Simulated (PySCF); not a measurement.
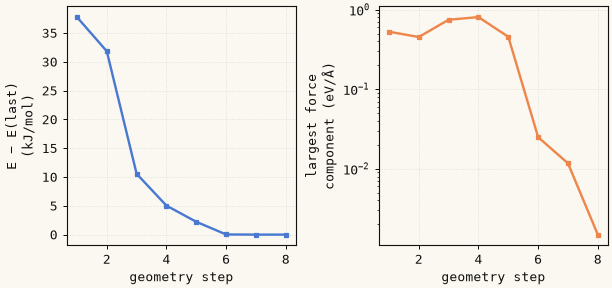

History of a geometry optimisation. The start has point group C2v.

Pb3N (SMILES [Pb][N]([Pb])[Pb]), multiplicity 2; UKS-based B3LYP, N def2-SVP, Pb def2-SVP with ECP60; non-relativistic Hamiltonian with scalar-relativistic core potentials; density fitting (PySCF).

How did the optimisation end?

Answer. The optimisation met its thresholds at geometry 8, counting the start as the first. The energy fell by about 38 kJ/mol from the first step to the last. The largest force component goes from about 0.53 eV/Å at the start to 1.5 × 10⁻³ eV/Å at the end, with a peak of 0.81 eV/Å at step 4.

By which step was nine tenths of the energy gained?

Answer. By step 5 of 8.

Cost: the PySCF run behind this (4 atoms in its input) took 28 s of wall time on 4 threads (processor not recorded).
